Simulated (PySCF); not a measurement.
## Geometry relaxation of C3H2O

- system: C3H2O, SMILES C#CC=O
- method: BP86/def2-SVP, RKS (PySCF 2.14.0)

The geometry comes from this level: PBE0-D4/def2-TZVP symmetrised. Figures and captions count atoms from 1; the log counts them from 0 in places.

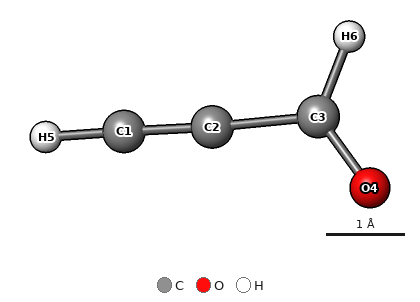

Figure 1. The input geometry (ball-and-stick view, seen at a tilt; atoms are numbered from 1 in the order of the input).

**Input (job.py)**
```python
# C#CC=O
import numpy
from pyscf import gto, dft, symm
from pyscf.hessian import thermo
from pyscf.geomopt.geometric_solver import kernel as optimise

mol = gto.Mole()
mol.atom = '''
C     -0.447130     2.795954    -2.208187
C      0.055348     1.165687    -0.709256
C      0.752657    -0.724984     1.129448
O     -0.365872    -2.680851     1.422355
H     -0.921829     4.220996    -3.549325
H      2.429222    -0.235167     2.277645
'''
mol.basis = 'def2-svp'
mol.unit = 'bohr'
mol.verbose = 3
mol.max_memory = 1860
mol.charge = 0
mol.spin = 0
mol.build()

mf = dft.RKS(mol, xc='bp86')
mf.grids.level = 4
mf.conv_tol = 1e-10
converged, mol_eq = optimise(mf, maxsteps=80)
print('converged:', converged)
print(mol_eq.tostring())

mf.reset(mol_eq)
mol = mol_eq
mf.kernel()
energy = mf.e_tot
print(f'total energy: {energy:.8f} hartree')
hess = mf.Hessian().kernel()
modes = thermo.harmonic_analysis(mol, hess)
print('frequencies (1/cm)', numpy.round(modes['freq_wavenumber'], 1))
symm.geom.TOLERANCE = 1e-3  # for the symmetry number
th = thermo.thermo(mf, modes['freq_au'], 298.15, 101325)
thermo.dump_thermo(mol, th)
```

Command:
```bash
OMP_NUM_THREADS=1 python job.py
```

**Log**
```
#|     Arguments passed to driver run_optimizer():      |#
customengine              <pyscf.geomopt.geometric_solver.PySCFEngine object>
maxiter                   80
----------------------------------------------------------
Custom engine selected.
Bonds will be generated from interatomic distances less than 1.20 times sum of covalent radii
18 internal coordinates being used (instead of 18 Cartesians)
Internal coordinate system (atoms numbered from 1):
Distance 1-2
Distance 1-5
Distance 2-3
Distance 3-4
Distance 3-6
Angle 2-3-6
Angle 4-3-6
LinearAngleX 2-1-5
LinearAngleY 2-1-5
LinearAngleX 1-2-3
LinearAngleY 1-2-3
Out-of-Plane 3-2-4-6
Translation-X 1-6
Translation-Y 1-6
Translation-Z 1-6
Rotation-A 1-6
Rotation-B 1-6
Rotation-C 1-6
<class 'geometric.internal.Distance'> : 5
<class 'geometric.internal.Angle'> : 2
<class 'geometric.internal.LinearAngle'> : 4
<class 'geometric.internal.OutOfPlane'> : 1
<class 'geometric.internal.TranslationX'> : 1
<class 'geometric.internal.TranslationY'> : 1
<class 'geometric.internal.TranslationZ'> : 1
<class 'geometric.internal.RotationA'> : 1
<class 'geometric.internal.RotationB'> : 1
<class 'geometric.internal.RotationC'> : 1
> ===== Optimization Info: ====
> Job type: Energy minimization
> Maximum number of optimization cycles: 80
> Initial / maximum trust radius (Angstrom): 0.100 / 0.300
> Convergence Criteria:
> Will converge when all 5 criteria are reached:
>  |Delta-E| < 1.00e-06
>  RMS-Grad  < 3.00e-04
>  Max-Grad  < 4.50e-04
>  RMS-Disp  < 1.20e-03
>  Max-Disp  < 1.80e-03
> === End Optimization Info ===

Geometry optimization cycle 1
Cartesian coordinates (Angstrom)
 Atom        New coordinates             dX        dY        dZ
   C  -0.236611   1.479555  -1.168522    0.000000 -0.000000  0.000000
   C   0.029289   0.616855  -0.375322   -0.000000  0.000000  0.000000
   C   0.398289  -0.383645   0.597678    0.000000  0.000000  0.000000
   O  -0.193611  -1.418645   0.752678    0.000000  0.000000  0.000000
   H  -0.487811   2.233655  -1.878222    0.000000  0.000000  0.000000
   H   1.285489  -0.124445   1.205278    0.000000  0.000000  0.000000
converged SCF energy = -190.504169485227
--------------- RKS_Scanner gradients ---------------
         x                y                z
0 C     0.0082810935    -0.0264207254     0.0244087520
1 C    -0.0100001474     0.0270547590    -0.0263241462
2 C    -0.0049823024    -0.0152749307     0.0055618092
3 O     0.0156670398     0.0283330579    -0.0047038651
4 H     0.0031619282    -0.0092875790     0.0088026005
5 H    -0.0121255274    -0.0044057407    -0.0077395374
----------------------------------------------
cycle 1: E = -190.504169485  dE = -190.504  norm(grad) = 0.0681678
Step    0 : Gradient = 2.783e-02/3.905e-02 (rms/max) Energy = -190.5041694852
Hessian Eigenvalues: 4.50000e-02 5.00000e-02 5.00000e-02 ... 3.91000e-01 1.03661e+00 1.03966e+00

Geometry optimization cycle 2
Cartesian coordinates (Angstrom)
 Atom        New coordinates             dX        dY        dZ
   C  -0.239717   1.500238  -1.184636   -0.003106  0.020683 -0.016114
   C   0.027990   0.616569  -0.376240   -0.001299 -0.000286 -0.000918
   C   0.390906  -0.401565   0.602950   -0.007383 -0.017920  0.005272
   O  -0.190374  -1.458180   0.781005    0.003237 -0.039535  0.028328
   H  -0.492641   2.269247  -1.905583   -0.004831  0.035592 -0.027361
   H   1.298738  -0.122905   1.215715    0.013249  0.001540  0.010437
converged SCF energy = -190.506433973373
--------------- RKS_Scanner gradients ---------------
         x                y                z
0 C    -0.0001602436     0.0006655445    -0.0005737743
1 C     0.0019104905     0.0020478578     0.0003228935
2 C    -0.0037731514    -0.0023692552    -0.0017103172
3 O     0.0025536315    -0.0002353233     0.0023739615
4 H    -0.0002745855     0.0004134203    -0.0005071033
5 H    -0.0002537792    -0.0005195607     0.0000985531
----------------------------------------------
cycle 2: E = -190.506433973  dE = -0.00226449  norm(grad) = 0.00667687
Step    1 : Displace = 3.110e-02/4.881e-02 (rms/max) Trust = 1.000e-01 (=) Grad = 2.726e-03/4.772e-03 (rms/max) E (change) = -190.5064339734 (-2.264e-03) Quality = 0.905
Hessian Eigenvalues: 4.50001e-02 5.00000e-02 5.00000e-02 ... 4.05222e-01 1.01462e+00 1.05175e+00

Geometry optimization cycle 3
Cartesian coordinates (Angstrom)
 Atom        New coordinates             dX        dY        dZ
   C  -0.245595   1.490519  -1.183439   -0.005878 -0.009719  0.001198
   C   0.034829   0.613661  -0.368592    0.006839 -0.002908  0.007648
   C   0.413498  -0.391881   0.615848    0.022592  0.009684  0.012899
   O  -0.221360  -1.428402   0.734696   -0.030987  0.029779 -0.046310
   H  -0.508181   2.253765  -1.908911   -0.015539 -0.015482 -0.003328
   H   1.321556  -0.134409   1.243318    0.022818 -0.011504  0.027603
converged SCF energy = -190.506072652921
--------------- RKS_Scanner gradients ---------------
         x                y                z
0 C    -0.0007012992     0.0028957153    -0.0024925709
1 C    -0.0039390370    -0.0076220844     0.0015475972
2 C     0.0069356181    -0.0006053308     0.0063265880
3 O    -0.0045925952     0.0021900684    -0.0053898958
4 H    -0.0000687513     0.0013865226    -0.0009636656
5 H     0.0023624425     0.0017521011     0.0009736224
----------------------------------------------
cycle 3: E = -190.506072653  dE = 0.00036132  norm(grad) = 0.0157158
Step    2 : Displace = 3.394e-02/6.307e-02 (rms/max) Trust = 1.414e-01 (+) Grad = 6.416e-03/9.407e-03 (rms/max) E (change) = -190.5060726529 (+3.613e-04) Quality = -1.189
Rejecting step - quality is lower than -1.0
Hessian Eigenvalues: 4.50001e-02 5.00000e-02 5.00000e-02 ... 4.05222e-01 1.01462e+00 1.05175e+00

Geometry optimization cycle 4
Cartesian coordinates (Angstrom)
 Atom        New coordinates             dX        dY        dZ
   C  -0.242496   1.494985  -1.183643    0.003099  0.004466 -0.000204
   C   0.031340   0.615016  -0.372333   -0.003488  0.001355 -0.003740
   C   0.402153  -0.396019   0.609067   -0.011345 -0.004138 -0.006781
   O  -0.206023  -1.443287   0.757662    0.015337 -0.014886  0.022966
   H  -0.500018   2.260800  -1.906514    0.008163  0.007035  0.002397
   H   1.309912  -0.128126   1.228910   -0.011643  0.006282 -0.014408
converged SCF energy = -190.506503627637
--------------- RKS_Scanner gradients ---------------
         x                y                z
0 C    -0.0002982382     0.0014131162    -0.0011791571
1 C    -0.0010849823    -0.0024930085     0.0006654741
2 C     0.0016431381    -0.0009444924     0.0020633956
3 O    -0.0010643701     0.0008051181    -0.0014526823
4 H    -0.0000807671     0.0006363000    -0.0004836644
5 H     0.0008864234     0.0005805383     0.0003938745
----------------------------------------------
cycle 4: E = -190.506503628  dE = -0.000430975  norm(grad) = 0.00499756
Step    3 : Displace = 1.695e-02/3.177e-02 (rms/max) Trust = 1.697e-02 (x) Grad = 2.040e-03/2.802e-03 (rms/max) E (change) = -190.5065036276 (-6.965e-05) Quality = 0.303
Hessian Eigenvalues: 4.50003e-02 4.99999e-02 5.00000e-02 ... 5.58707e-01 1.00523e+00 1.03459e+00

Geometry optimization cycle 5
Cartesian coordinates (Angstrom)
 Atom        New coordinates             dX        dY        dZ
   C  -0.240943   1.496031  -1.182950    0.001554  0.001047  0.000693
   C   0.031380   0.616171  -0.373161    0.000039  0.001155 -0.000829
   C   0.398306  -0.396699   0.605847   -0.003847 -0.000680 -0.003220
   O  -0.201248  -1.447274   0.764427    0.004775 -0.003986  0.006765
   H  -0.497785   2.261389  -1.904835    0.002233  0.000589  0.001679
   H   1.305071  -0.126198   1.223459   -0.004841  0.001929 -0.005451
converged SCF energy = -190.506541347702
--------------- RKS_Scanner gradients ---------------
         x                y                z
0 C     0.0000824205     0.0000849918     0.0000177836
1 C    -0.0002097974     0.0000541356    -0.0001980452
2 C    -0.0000842697    -0.0005928020     0.0002415690
3 O     0.0001678842     0.0003735786    -0.0000654406
4 H     0.0000158310    -0.0000245498     0.0000281672
5 H     0.0000302422     0.0001037491    -0.0000167216
----------------------------------------------
cycle 5: E = -190.506541348  dE = -3.77201e-05  norm(grad) = 0.000838454
Step    4 : Displace = 5.494e-03/9.280e-03 (rms/max) Trust = 1.697e-02 (=) Grad = 3.423e-04/6.457e-04 (rms/max) E (change) = -190.5065413477 (-3.772e-05) Quality = 1.006
Hessian Eigenvalues: 4.50180e-02 4.99973e-02 5.00000e-02 ... 5.72808e-01 1.01414e+00 1.02018e+00

Geometry optimization cycle 6
Cartesian coordinates (Angstrom)
 Atom        New coordinates             dX        dY        dZ
   C  -0.240917   1.496099  -1.182944    0.000025  0.000068  0.000006
   C   0.031997   0.616870  -0.372687    0.000618  0.000699  0.000475
   C   0.398121  -0.396057   0.606087   -0.000185  0.000641  0.000240
   O  -0.201454  -1.447062   0.763437   -0.000206  0.000211 -0.000990
   H  -0.498394   2.260855  -1.905301   -0.000608 -0.000533 -0.000466
   H   1.305277  -0.127225   1.223718    0.000206 -0.001027  0.000259
converged SCF energy = -190.506541896674
--------------- RKS_Scanner gradients ---------------
         x                y                z
0 C     0.0000929460     0.0000451669     0.0000506829
1 C    -0.0001157412    -0.0000450925    -0.0001576076
2 C    -0.0001420038    -0.0001179069     0.0002239609
3 O     0.0001201187     0.0001152748    -0.0000601692
4 H    -0.0000040817    -0.0000088288     0.0000067571
5 H     0.0000510428     0.0000103301    -0.0000562662
----------------------------------------------
cycle 6: E = -190.506541897  dE = -5.48972e-07  norm(grad) = 0.000418447
```

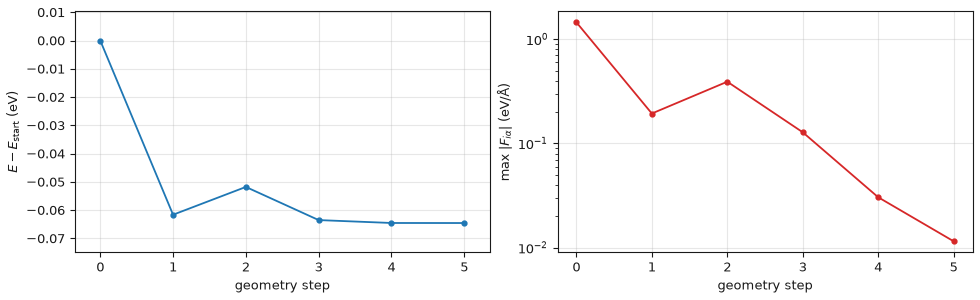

Figure 2. Progress of the relaxation, step by step (steps are counted from 0).

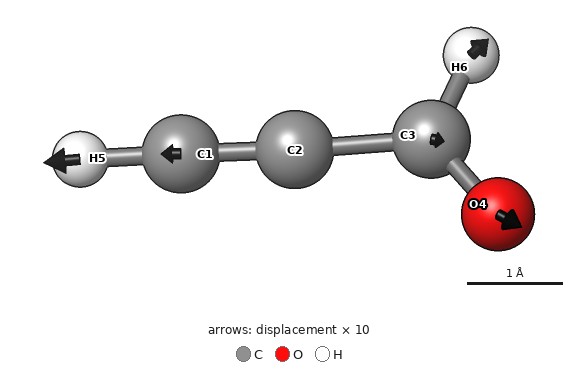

Figure 3. The starting structure with the displacements as black arrows, magnified 10 times (ball-and-stick view, seen at a tilt). The two geometries are laid on each other by the best rigid fit. H5 moves most after the best rigid fit: 0.040 Å. Largest moves by element: H 0.040 Å, O 0.031 Å, C 0.022 Å. Distances before and after: C1–C2 1.202 → 1.226 Å, C3–H6 1.106 → 1.130 Å, C3–O4 1.202 → 1.220 Å, C1–H5 1.066 → 1.083 Å. After 5 geometry steps the energy has fallen by 0.065 eV. The largest force component goes from 1.5 to 0.012 eV/Å. (Atoms are counted from 1 in the order of the input.)

```
Step    5 : Displace = 8.780e-04/1.079e-03 (rms/max) Trust = 2.400e-02 (+) Grad = 1.708e-04/2.902e-04 (rms/max) E (change) = -190.5065418967 (-5.490e-07) Quality = 1.186
Hessian Eigenvalues: 4.50180e-02 4.99973e-02 5.00000e-02 ... 5.72808e-01 1.01414e+00 1.02018e+00
Converged! =D

converged: True
C          -0.24091748        1.49609928       -1.18294360
C           0.03199747        0.61687003       -0.37268659
C           0.39812091       -0.39605711        0.60608707
O          -0.20145410       -1.44706247        0.76343698
H          -0.49839390        2.26085513       -1.90530118
H           1.30527729       -0.12722455        1.22371775
converged SCF energy = -190.50654188539
total energy: -190.50654189 hartree
frequencies (1/cm) [ 197.9  270.7  612.7  647.   709.1  934.4  969.2 1356.2 1721.8 2124.7
 2816.3 3384.5]
temperature 298.1500 [K]
pressure 101325.00 [Pa]
Rotational constants [GHz] 66.87308 4.72049 4.40925
Symmetry number 1
Zero-point energy (ZPE) 0.03587 [Eh]   94172.407 [J/mol]
                           tot       elec      trans        rot        vib
Entropy [J/mol/K]       275.906      0.000    158.506     96.070     21.330
Cv [J/mol/K]             55.705      0.000     12.472     12.472     30.762
Cp [J/mol/K]             64.020      0.000     20.786     12.472     30.762
Internal energy [J/mol]                      3718.434   3718.434  98163.579
Internal energy [Eh]   -190.46632  -190.50654
Enthalpy [J/mol]                             6197.391   3718.434  98163.579
Enthalpy [Eh]          -190.46538
Gibbs free energy [J/mol]                  -41061.255 -24924.963  91804.139
Gibbs free energy [Eh] -190.49671
```

**Trajectory as extended XYZ (Å, eV, eV/Å), 6 frames, from step=0 to step=5**
```
6
Properties=species:S:1:pos:R:3:forces:R:3 step=0 energy=-5183.88254
C    -0.2366    1.4796   -1.1685   -0.4258   1.3586  -1.2551
C     0.0293    0.6169   -0.3753    0.5142  -1.3912   1.3536
C     0.3983   -0.3836    0.5977    0.2562   0.7855  -0.2860
O    -0.1936   -1.4186    0.7527   -0.8056  -1.4569   0.2419
H    -0.4878    2.2337   -1.8782   -0.1626   0.4776  -0.4526
H     1.2855   -0.1244    1.2053    0.6235   0.2266   0.3980
6
Properties=species:S:1:pos:R:3:forces:R:3 step=1 energy=-5183.94416
C    -0.2397    1.5002   -1.1846    0.0082  -0.0342   0.0295
C     0.0280    0.6166   -0.3762   -0.0982  -0.1053  -0.0166
C     0.3909   -0.4016    0.6029    0.1940   0.1218   0.0879
O    -0.1904   -1.4582    0.7810   -0.1313   0.0121  -0.1221
H    -0.4926    2.2692   -1.9056    0.0141  -0.0213   0.0261
H     1.2987   -0.1229    1.2157    0.0131   0.0267  -0.0051
6
Properties=species:S:1:pos:R:3:forces:R:3 step=2 energy=-5183.93433
C    -0.2456    1.4905   -1.1834    0.0361  -0.1489   0.1282
C     0.0348    0.6137   -0.3686    0.2026   0.3919  -0.0796
C     0.4135   -0.3919    0.6158   -0.3566   0.0311  -0.3253
O    -0.2214   -1.4284    0.7347    0.2362  -0.1126   0.2772
H    -0.5082    2.2538   -1.9089    0.0035  -0.0713   0.0496
H     1.3216   -0.1344    1.2433   -0.1215  -0.0901  -0.0501
6
Properties=species:S:1:pos:R:3:forces:R:3 step=3 energy=-5183.94605
C    -0.2425    1.4950   -1.1836    0.0153  -0.0727   0.0606
C     0.0313    0.6150   -0.3723    0.0558   0.1282  -0.0342
C     0.4022   -0.3960    0.6091   -0.0845   0.0486  -0.1061
O    -0.2060   -1.4433    0.7577    0.0547  -0.0414   0.0747
H    -0.5000    2.2608   -1.9065    0.0042  -0.0327   0.0249
H     1.3099   -0.1281    1.2289   -0.0456  -0.0299  -0.0203
6
Properties=species:S:1:pos:R:3:forces:R:3 step=4 energy=-5183.94708
C    -0.2409    1.4960   -1.1829   -0.0042  -0.0044  -0.0009
C     0.0314    0.6162   -0.3732    0.0108  -0.0028   0.0102
C     0.3983   -0.3967    0.6058    0.0043   0.0305  -0.0124
O    -0.2012   -1.4473    0.7644   -0.0086  -0.0192   0.0034
H    -0.4978    2.2614   -1.9048   -0.0008   0.0013  -0.0014
H     1.3051   -0.1262    1.2235   -0.0016  -0.0053   0.0009
6
Properties=species:S:1:pos:R:3:forces:R:3 step=5 energy=-5183.94709
C    -0.2409    1.4961   -1.1829   -0.0048  -0.0023  -0.0026
C     0.0320    0.6169   -0.3727    0.0060   0.0023   0.0081
C     0.3981   -0.3961    0.6061    0.0073   0.0061  -0.0115
O    -0.2015   -1.4471    0.7634   -0.0062  -0.0059   0.0031
H    -0.4984    2.2609   -1.9053    0.0002   0.0005  -0.0003
H     1.3053   -0.1272    1.2237   -0.0026  -0.0005   0.0029
```

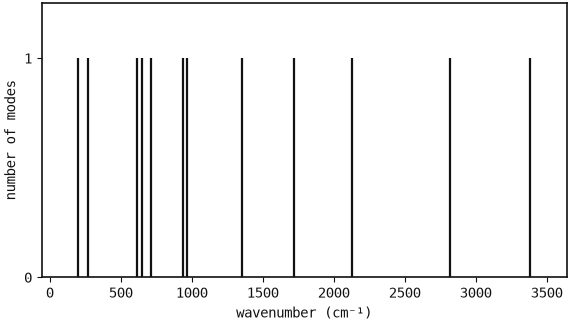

Figure 4. Harmonic vibrational wavenumbers from the force constants; neighbouring modes closer than 14 cm⁻¹ are counted in one stick. 12 modes from 198 to 3384 cm⁻¹, none imaginary.

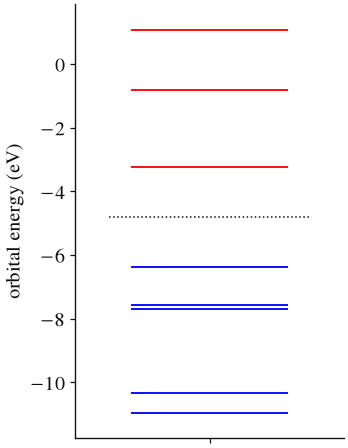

Figure 5. Orbital energies near the frontier; the dotted line parts filled from empty levels, and levels within 0.02 eV of each other stand side by side. Highest filled −6.37 eV, lowest empty −3.22 eV, 3.15 eV apart.

**Results in brief**

```json
{"quantity": "outcome", "value": "converged"}
{"quantity": "total energy", "value": "−190.506542 hartree"}
{"quantity": "basis functions", "value": "66"}
{"quantity": "HOMO", "value": "−6.37 eV"}
{"quantity": "LUMO", "value": "−3.22 eV"}
{"quantity": "zero-point energy", "value": "0.035868 hartree"}
{"quantity": "dipole moment", "value": "2.73 D"}
{"quantity": "wavenumbers, lowest and highest", "value": "198 and 3384 cm⁻¹"}
{"quantity": "hardware", "value": "1 thread of Arm Neoverse V1, 24 GiB of memory available, shared host"}
{"quantity": "wall time", "value": "2.2 min"}
{"quantity": "peak memory", "value": "0.95 GiB"}
```
